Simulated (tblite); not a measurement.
# Geometry relaxation, with input and output: C4H9ClSi (part 1 of 4)

The run: geometry relaxation of C4H9ClSi. Method and program: GFN2-xTB geometry optimisation, gas phase (tblite 0.8.0).

It belongs to a series of runs on one base structure; here: C replaced by Si.

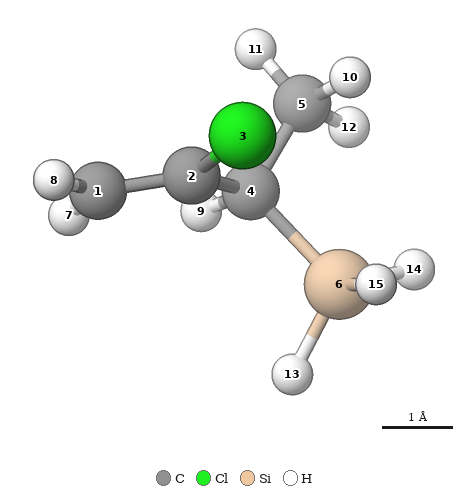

Fig. 1: The structure as given in the input (ball-and-stick view, seen at a tilt; atoms are numbered from 1 in the order of the input). Bond lengths as drawn: C–C 1.36 to 1.53 Å, C–Cl 1.76 Å, C–H 1.08 to 1.12 Å, C–Si 1.85 Å and H–Si 1.46 to 1.48 Å.

Summary

| quantity | value |
| --- | --- |
| outcome | converged |
| total energy | −528.1400 eV |
| hardware | 1 CPU thread, shared host |
| wall time | 1.4 s |
| peak memory | 0.18 GiB |

Input
```
{"job": {"kind": "relax", "xc": "GFN2-xTB", "basis": "xTB"}, "charge": 0, "multiplicity": 1}
C      2.308600     0.369600     0.006700
C      1.065800     0.296300     0.549000
Cl     0.786500     0.767800     2.220500
C     -0.057600    -0.207400    -0.268600
C     -0.713500    -1.456700     0.311300
Si    -1.395300     1.046800    -0.538500
H      2.445700     0.070600    -1.023800
H      3.143800     0.746200     0.597600
H      0.396900    -0.496100    -1.248400
H     -1.136700    -1.246000     1.328100
H     -0.061900    -2.335400     0.297700
H     -1.597400    -1.661000    -0.344600
H     -0.977900     1.886100    -1.683900
H     -2.629700     0.334200    -0.874400
H     -1.581700     1.893000     0.649300
```

The first line tells a small driver script what to run in tblite; the rest is the geometry in Å.

Run as:
```bash
OMP_NUM_THREADS=1 python <driver script> task.json out
```

Output
```
step      E/eV     max force
  0    -527.81164    2.120
  1    -527.93644    1.561
  2    -527.98105    0.453
  3    -528.00164    0.344
  4    -528.02350    0.309
  5    -528.03476    0.301
  6    -528.04577    0.251
  7    -528.05660    0.274
  8    -528.06814    0.268
  9    -528.07659    0.236
 10    -528.08299    0.211
 11    -528.08859    0.185
 12    -528.09386    0.190
 13    -528.09765    0.132
 14    -528.10010    0.124
 15    -528.10238    0.116
 16    -528.10470    0.110
 17    -528.10643    0.094
 18    -528.10741    0.070
 19    -528.10803    0.066
 20    -528.10867    0.074
 21    -528.10938    0.070
 22    -528.11006    0.061
 23    -528.11063    0.055
 24    -528.11114    0.071
 25    -528.11157    0.073
 26    -528.11194    0.052
 27    -528.11223    0.042
 28    -528.11249    0.036
 29    -528.11276    0.042
 30    -528.11309    0.044
 31    -528.11352    0.065
 32    -528.11404    0.068
 33    -528.11460    0.060
 34    -528.11516    0.058
 35    -528.11580    0.065
 36    -528.11666    0.095
 37    -528.11775    0.100
 38    -528.11887    0.091
 39    -528.12008    0.091
 40    -528.12135    0.084
 41    -528.12249    0.091
 42    -528.12355    0.083
 43    -528.12449    0.078
 44    -528.12532    0.067
 45    -528.12605    0.069
 46    -528.12671    0.081
 47    -528.12730    0.061
 48    -528.12767    0.076
 49    -528.12822    0.057
 50    -528.12870    0.056
 51    -528.12944    0.063
 52    -528.12984    0.054
 53    -528.13029    0.033
 54    -528.13043    0.028
 55    -528.13055    0.026
 56    -528.13071    0.033
 57    -528.13101    0.043
 58    -528.13138    0.047
 59    -528.13172    0.043
 60    -528.13197    0.032
 61    -528.13220    0.033
 62    -528.13250    0.048
 63    -528.13290    0.057
 64    -528.13327    0.044
 65    -528.13350    0.038
 66    -528.13363    0.034
 67    -528.13375    0.026
 68    -528.13389    0.026
 69    -528.13401    0.028
 70    -528.13409    0.020
 71    -528.13414    0.017
 72    -528.13420    0.018
 73    -528.13431    0.030
 74    -528.13447    0.044
 75    -528.13471    0.047
 76    -528.13496    0.041
 77    -528.13520    0.032
 78    -528.13542    0.031
 79    -528.13564    0.044
 80    -528.13584    0.039
 81    -528.13599    0.033
 82    -528.13609    0.034
 83    -528.13619    0.032
 84    -528.13634    0.041
 85    -528.13650    0.041
 86    -528.13663    0.024
 87    -528.13669    0.022
 88    -528.13674    0.015
 89    -528.13679    0.018
 90    -528.13684    0.021
 91    -528.13688    0.019
 92    -528.13693    0.019
 93    -528.13699    0.023
 94    -528.13708    0.029
 95    -528.13719    0.028
 96    -528.13731    0.025
 97    -528.13745    0.035
 98    -528.13762    0.030
 99    -528.13780    0.038
100    -528.13797    0.040
101    -528.13810    0.026
102    -528.13819    0.023
103    -528.13826    0.022
104    -528.13832    0.023
105    -528.13837    0.030
106    -528.13843    0.021
107    -528.13852    0.020
108    -528.13858    0.017
109    -528.13863    0.019
110    -528.13868    0.021
111    -528.13876    0.026
112    -528.13888    0.027
113    -528.13900    0.022
114    -528.13910    0.029
115    -528.13919    0.034
116    -528.13932    0.035
117    -528.13947    0.032
118    -528.13961    0.024
119    -528.13972    0.017
120    -528.13979    0.023
121    -528.13987    0.023
122    -528.13994    0.019
123    -528.13999    0.015
124    -528.14001    0.016
125    -528.14003    0.012
126    -528.14004    0.007
```

Trajectory as extended XYZ (Å, eV, eV/Å), 53 of the 127 frames kept, from step=0 to step=126
```
15
Properties=species:S:1:pos:R:3:forces:R:3 step=0 energy=-527.81164
C     2.3086    0.3696    0.0067   -1.2540   0.2630   1.3080
C     1.0658    0.2963    0.5490    2.0110   0.0000  -0.6710
Cl    0.7865    0.7678    2.2205    0.0110  -0.2370  -0.7580
C    -0.0576   -0.2074   -0.2686    0.7020  -1.1040  -0.1120
C    -0.7135   -1.4567    0.3113   -1.2930  -0.0680   0.0620
Si   -1.3953    1.0468   -0.5385   -0.7760   1.5280  -0.3790
H     2.4457    0.0706   -1.0238    0.1840   0.1350   0.3530
H     3.1438    0.7462    0.5976   -0.2570  -0.2030  -0.4640
H     0.3969   -0.4961   -1.2484   -0.3680   0.1820   0.5540
H    -1.1367   -1.2460    1.3281    0.6470  -0.3760  -0.7860
H    -0.0619   -2.3354    0.2977   -0.1200   0.3060   0.2740
H    -1.5974   -1.6610   -0.3446    0.6910  -0.2740   0.5830
H    -0.9779    1.8861   -1.6839   -0.1130  -0.0850   0.2040
H    -2.6297    0.3342   -0.8744   -0.0330   0.0810  -0.0130
H    -1.5817    1.8930    0.6493   -0.0310  -0.1490  -0.1540
15
Properties=species:S:1:pos:R:3:forces:R:3 step=2 energy=-527.98105
C     2.3049    0.3775    0.0244   -0.1800  -0.0040  -0.0560
C     1.0881    0.2909    0.5413    0.1470  -0.2870  -0.1150
Cl    0.7869    0.7608    2.1982   -0.0350  -0.1540  -0.4230
C    -0.0440   -0.2290   -0.2674   -0.3730   0.1780   0.1850
C    -0.7387   -1.4600    0.3119    0.3010  -0.0640  -0.0950
Si   -1.4116    1.0828   -0.5478    0.0340   0.1090  -0.0610
H     2.4503    0.0761   -1.0078    0.1710   0.1290   0.3540
H     3.1371    0.7412    0.5851    0.2770   0.1110   0.0190
H     0.3876   -0.4931   -1.2363   -0.1040  -0.0820   0.0000
H    -1.1200   -1.2560    1.3097    0.1770  -0.1420   0.0250
H    -0.0674   -2.3256    0.3064   -0.1640   0.1680   0.2400
H    -1.5828   -1.6704   -0.3312   -0.1450  -0.3560  -0.0050
H    -0.9807    1.8857   -1.6802   -0.0050   0.1870  -0.1350
H    -2.6309    0.3371   -0.8749   -0.0230   0.1330  -0.0190
H    -1.5831    1.8901    0.6464   -0.0790   0.0720   0.0860
15
Properties=species:S:1:pos:R:3:forces:R:3 step=5 energy=-528.03476
C     2.3089    0.3851    0.0318    0.0620  -0.0210   0.0600
C     1.0918    0.2621    0.5315    0.0000   0.0360  -0.0850
Cl    0.7816    0.7441    2.1569   -0.1280  -0.0280   0.1880
C    -0.0644   -0.2223   -0.2631    0.0390  -0.0460  -0.2100
C    -0.7369   -1.4620    0.3058   -0.1450  -0.0360   0.0790
Si   -1.4152    1.1058   -0.5548    0.0340   0.0210   0.0240
H     2.4723    0.0868   -0.9820    0.1970  -0.0330  -0.2250
H     3.1552    0.7486    0.5810    0.0110   0.0620   0.0920
H     0.3688   -0.4979   -1.2292   -0.1370  -0.0140  -0.1200
H    -1.0984   -1.2733    1.3088   -0.0510  -0.0010   0.1730
H    -0.0731   -2.3165    0.3319    0.2140  -0.1160   0.0350
H    -1.5877   -1.7095   -0.3235   -0.0220  -0.1710   0.0530
H    -0.9819    1.9061   -1.6932   -0.0110   0.1360  -0.0480
H    -2.6332    0.3536   -0.8774   -0.0050   0.1450  -0.0290
H    -1.5922    1.8972    0.6536   -0.0570   0.0680   0.0130
15
Properties=species:S:1:pos:R:3:forces:R:3 step=7 energy=-528.05660
C     2.3165    0.3863    0.0367    0.1430  -0.0800  -0.1650
C     1.0929    0.2487    0.5195   -0.0190   0.1690  -0.0150
Cl    0.7679    0.7316    2.1476   -0.0980  -0.0510   0.1350
C    -0.0752   -0.2217   -0.2743    0.0920  -0.2180   0.0610
C    -0.7430   -1.4675    0.3088    0.0450  -0.1570   0.1370
Si   -1.4133    1.1200   -0.5571    0.0220   0.1120  -0.0240
H     2.5010    0.0913   -0.9825    0.1040   0.0220  -0.0080
H     3.1665    0.7582    0.5869   -0.2160  -0.0290   0.0530
H     0.3475   -0.5028   -1.2375   -0.0650  -0.0450  -0.2620
H    -1.0905   -1.2831    1.3223   -0.0780   0.0430  -0.0090
H    -0.0607   -2.3185    0.3495    0.0600   0.1000  -0.0460
H    -1.5931   -1.7462   -0.3149    0.0790  -0.0380   0.1390
H    -0.9837    1.9291   -1.7042   -0.0440   0.0250   0.1150
H    -2.6351    0.3754   -0.8814   -0.0100   0.1250  -0.0370
H    -1.6021    1.9071    0.6586   -0.0140   0.0210  -0.0740
15
Properties=species:S:1:pos:R:3:forces:R:3 step=10 energy=-528.08299
C     2.3290    0.3794    0.0305   -0.1260   0.0090  -0.0140
C     1.0954    0.2489    0.4996   -0.0550  -0.0490  -0.0480
Cl    0.7421    0.7087    2.1460    0.0520  -0.0820  -0.1870
C    -0.0800   -0.2396   -0.2854   -0.0230   0.0510   0.0010
C    -0.7418   -1.4852    0.3257    0.1520   0.0800  -0.0140
Si   -1.4054    1.1406   -0.5600    0.0480  -0.1230   0.0300
H     2.5481    0.0979   -0.9874   -0.0160   0.0100   0.0640
H     3.1560    0.7672    0.6026   -0.1500  -0.0390   0.0480
H     0.3118   -0.5145   -1.2723   -0.0480  -0.0460   0.0570
H    -1.0910   -1.2894    1.3383   -0.0050   0.0370  -0.0810
H    -0.0355   -2.3139    0.3665    0.0330   0.0200   0.0200
H    -1.5897   -1.7947   -0.2870    0.0960   0.0470   0.1050
H    -0.9899    1.9615   -1.7038    0.0110  -0.0020   0.1300
H    -2.6384    0.4184   -0.8912   -0.0090   0.0760  -0.0410
H    -1.6152    1.9227    0.6558    0.0410   0.0110  -0.0700
15
Properties=species:S:1:pos:R:3:forces:R:3 step=12 energy=-528.09386
C     2.3257    0.3766    0.0250   -0.1120   0.0550   0.0730
C     1.0913    0.2479    0.4877   -0.0410  -0.1220  -0.0780
Cl    0.7352    0.6926    2.1326    0.0440  -0.0260  -0.0880
C    -0.0815   -0.2461   -0.2898   -0.0820   0.1040  -0.1360
C    -0.7294   -1.4875    0.3334   -0.0200   0.0860  -0.0370
Si   -1.3986    1.1400   -0.5589   -0.0350  -0.1000   0.0400
H     2.5659    0.1011   -0.9851   -0.0380  -0.0280  -0.0650
H     3.1354    0.7665    0.6136   -0.0090   0.0040   0.0880
H     0.2934   -0.5234   -1.2844   -0.0020  -0.0310   0.1190
H    -1.0926   -1.2876    1.3375    0.0680   0.0530   0.0400
H    -0.0213   -2.3093    0.3738    0.1180  -0.0630   0.0730
H    -1.5787   -1.8091   -0.2656    0.0180   0.0200  -0.0390
H    -0.9918    1.9738   -1.6905    0.0690   0.0210   0.0550
H    -2.6407    0.4428   -0.8990   -0.0310   0.0140  -0.0400
H    -1.6166    1.9298    0.6476    0.0530   0.0130  -0.0030
15
Properties=species:S:1:pos:R:3:forces:R:3 step=15 energy=-528.10238
C     2.3187    0.3792    0.0222    0.0490  -0.0070  -0.0530
C     1.0830    0.2355    0.4704   -0.0020   0.0400   0.0040
Cl    0.7318    0.6755    2.1129   -0.0160   0.0100   0.0590
C    -0.0922   -0.2463   -0.3024   -0.0020  -0.0810   0.0240
C    -0.7203   -1.4871    0.3377   -0.0280  -0.0680   0.0230
Si   -1.3997    1.1371   -0.5566   -0.0840   0.0730  -0.0320
H     2.5777    0.1033   -0.9854   -0.0480   0.0160  -0.0090
H     3.1165    0.7662    0.6317   -0.0320  -0.0210   0.0260
H     0.2780   -0.5355   -1.2885    0.0430  -0.0310  -0.0850
H    -1.0837   -1.2808    1.3412    0.0770   0.0520   0.0280
H    -0.0002   -2.3056    0.3895   -0.0010   0.0820   0.0370
H    -1.5685   -1.8233   -0.2525   -0.0120  -0.0230  -0.0660
H    -0.9853    1.9875   -1.6736    0.0780   0.0020   0.0310
H    -2.6477    0.4649   -0.9107   -0.0670  -0.0390  -0.0370
H    -1.6124    1.9374    0.6421    0.0450  -0.0050   0.0510
15
Properties=species:S:1:pos:R:3:forces:R:3 step=17 energy=-528.10643
C     2.3159    0.3808    0.0189    0.0130  -0.0380  -0.0340
C     1.0786    0.2315    0.4618   -0.0120   0.0810   0.0460
Cl    0.7304    0.6692    2.1085   -0.0230   0.0000   0.0250
C    -0.0983   -0.2504   -0.3097    0.0410  -0.0380   0.0450
C    -0.7195   -1.4899    0.3404    0.0250  -0.0120   0.0060
Si   -1.4079    1.1383   -0.5571    0.0000   0.0170  -0.0280
H     2.5767    0.1045   -0.9889   -0.0170   0.0440   0.0280
H     3.1054    0.7640    0.6435   -0.0300  -0.0340  -0.0500
H     0.2757   -0.5437   -1.2941    0.0010  -0.0080  -0.0700
H    -1.0724   -1.2716    1.3461    0.0170   0.0120  -0.0280
H     0.0116   -2.2991    0.4003   -0.0570   0.0700   0.0070
H    -1.5646   -1.8295   -0.2537    0.0060  -0.0520   0.0240
H    -0.9739    1.9933   -1.6623    0.0590   0.0050   0.0050
H    -2.6571    0.4706   -0.9196   -0.0430  -0.0190  -0.0210
H    -1.6050    1.9401    0.6440    0.0210  -0.0280   0.0450
15
Properties=species:S:1:pos:R:3:forces:R:3 step=19 energy=-528.10803
C     2.3142    0.3794    0.0170   -0.0360  -0.0120   0.0250
C     1.0765    0.2345    0.4606   -0.0210   0.0150   0.0080
Cl    0.7288    0.6673    2.1091   -0.0180   0.0030   0.0030
C    -0.0981   -0.2533   -0.3115   -0.0010   0.0430  -0.0280
C    -0.7187   -1.4906    0.3415    0.0060   0.0430  -0.0180
Si   -1.4109    1.1384   -0.5583    0.0230  -0.0320  -0.0030
H     2.5749    0.1070   -0.9903   -0.0070   0.0290  -0.0070
H     3.0996    0.7612    0.6454    0.0230  -0.0160  -0.0430
H     0.2751   -0.5469   -1.2991   -0.0160   0.0150   0.0170
H    -1.0677   -1.2669    1.3467   -0.0170   0.0040  -0.0170
H     0.0139   -2.2942    0.4045   -0.0060  -0.0140   0.0100
H    -1.5626   -1.8340   -0.2529    0.0100  -0.0450   0.0470
H    -0.9659    1.9954   -1.6574    0.0450   0.0050  -0.0020
H    -2.6628    0.4715   -0.9241    0.0050   0.0110  -0.0060
H    -1.6007    1.9391    0.6469    0.0110  -0.0500   0.0140
15
Properties=species:S:1:pos:R:3:forces:R:3 step=22 energy=-528.11006
C     2.3087    0.3766    0.0170    0.0010   0.0350   0.0030
C     1.0703    0.2391    0.4591    0.0000  -0.0380  -0.0260
Cl    0.7227    0.6642    2.1089   -0.0160   0.0080  -0.0030
C    -0.1002   -0.2518   -0.3170   -0.0430   0.0000  -0.0100
C    -0.7163   -1.4874    0.3414   -0.0120  -0.0230   0.0190
Si   -1.4119    1.1370   -0.5613   -0.0050   0.0210  -0.0080
H     2.5727    0.1153   -0.9920   -0.0350  -0.0010  -0.0260
H     3.0965    0.7557    0.6420    0.0430   0.0020   0.0090
H     0.2710   -0.5489   -1.3041    0.0100   0.0280   0.0260
H    -1.0642   -1.2604    1.3453   -0.0360   0.0230   0.0110
H     0.0169   -2.2888    0.4126    0.0460  -0.0230   0.0030
H    -1.5586   -1.8487   -0.2438   -0.0050   0.0080   0.0060
H    -0.9492    1.9998   -1.6511    0.0110  -0.0130   0.0170
H    -2.6684    0.4768   -0.9313    0.0460   0.0330  -0.0020
H    -1.5943    1.9296    0.6524   -0.0040  -0.0590  -0.0160
15
Properties=species:S:1:pos:R:3:forces:R:3 step=24 energy=-528.11114
C     2.3055    0.3776    0.0169    0.0230   0.0280  -0.0350
C     1.0664    0.2390    0.4569    0.0180  -0.0070   0.0070
Cl    0.7182    0.6631    2.1081   -0.0100  -0.0010  -0.0210
C    -0.1044   -0.2507   -0.3205    0.0080  -0.0520   0.0480
C    -0.7154   -1.4870    0.3424    0.0010  -0.0470   0.0310
Si   -1.4126    1.1373   -0.5637    0.0120   0.0240  -0.0100
H     2.5681    0.1202   -0.9944   -0.0400  -0.0020  -0.0030
H     3.0980    0.7524    0.6402   -0.0020  -0.0040   0.0060
H     0.2697   -0.5478   -1.3049    0.0110   0.0110  -0.0150
H    -1.0649   -1.2550    1.3450   -0.0250   0.0110   0.0070
H     0.0213   -2.2870    0.4175    0.0160   0.0240   0.0030
H    -1.5569   -1.8566   -0.2383   -0.0110   0.0180  -0.0140
H    -0.9382    2.0013   -1.6464    0.0020   0.0010   0.0030
H    -2.6685    0.4818   -0.9357    0.0150   0.0200  -0.0190
H    -1.5907    1.9194    0.6548   -0.0190  -0.0260   0.0120
```

Hardware: one thread of Arm Neoverse N1. The machine was shared with other jobs.
